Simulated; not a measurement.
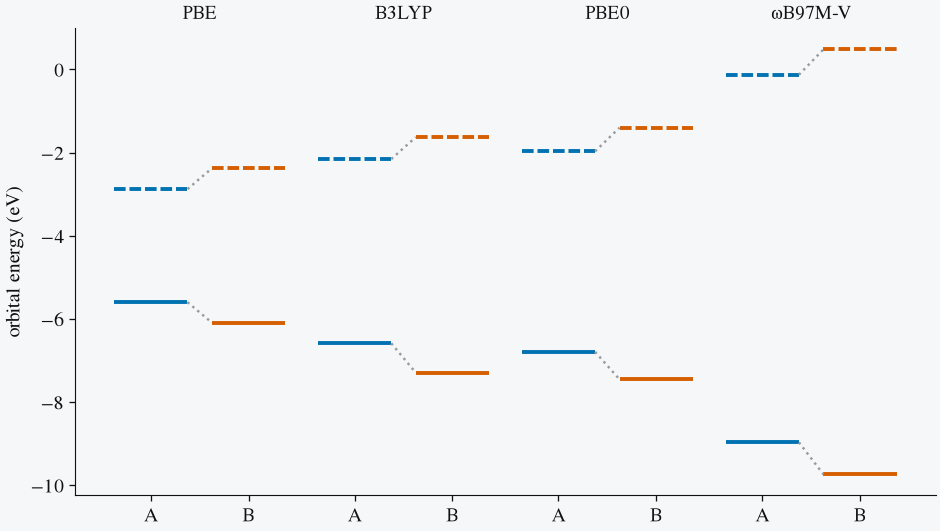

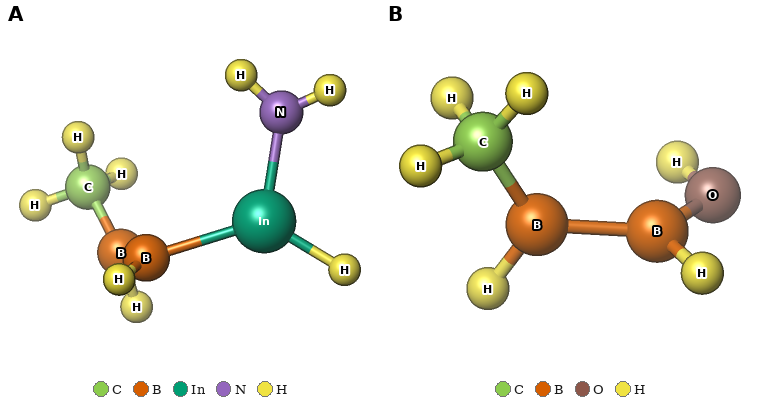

One change: A, CH₈B₂InN (SMILES CB[BH][InH][NH2]), becomes B, CH₆B₂O (SMILES CBBO). InNH₃ (bound through In) on B is replaced by OH. HOMO (solid) and LUMO (dashed) computed in def2-TZVPP at PBE0-D4/def2-TZVP geometries, both minima by their frequencies, gas phase. Empty levels above zero depend strongly on the basis.

What does the change do to HOMO and LUMO?

PBE: the HOMO falls by 0.49 eV, the LUMO rises by 0.50 eV, and the separation goes from 2.72 to 3.71 eV. B3LYP: the HOMO falls by 0.71 eV, the LUMO rises by 0.53 eV, and the separation goes from 4.43 to 5.66 eV. PBE0: the HOMO falls by 0.66 eV, the LUMO rises by 0.57 eV, and the separation goes from 4.82 to 6.05 eV. ωB97M-V: the HOMO falls by 0.77 eV, the LUMO rises by 0.61 eV, and the separation goes from 8.84 to 10.22 eV.

Do the functionals agree on the effect?

They agree on the direction for both levels; the HOMO shift lies between −0.77 and −0.49 eV and the LUMO shift between 0.50 and 0.61 eV, while the separations themselves differ by up to 6.5 eV between functionals.

Known limits of this run: core potentials past krypton; spin-orbit coupling is left out, and with In it can shift these values; one conformer of each flexible molecule.
